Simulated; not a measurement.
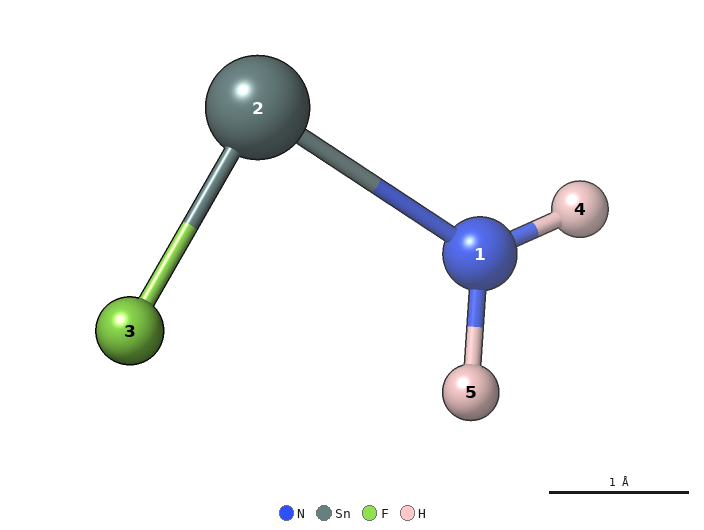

Figure made from data computed with an electronic-structure code.

Orthographic view. Atoms fade into the background with distance from the viewer. Geometry: atoms displaced at random (about 0.04 Å) from a stationary point of PBE0-D4.

Give the geometry as a Z-matrix, atoms in numerical order, with these reference atoms: 2 to 1; 3 to 2, 1; 4 to 1, 2, 3; 5 to 1, 4, 2.

```
N  
Sn   1   2.060
F    2   1.923   1    91.7
H    1   0.872   2   127.1   3   178.8
H    1   1.008   4   117.1   2   179.9
```

Run time: the PBE-D4/def2-TZVPP run behind this (5 atoms in its input) took 2.7 s on 2 threads (processor not recorded). The program was a development build.
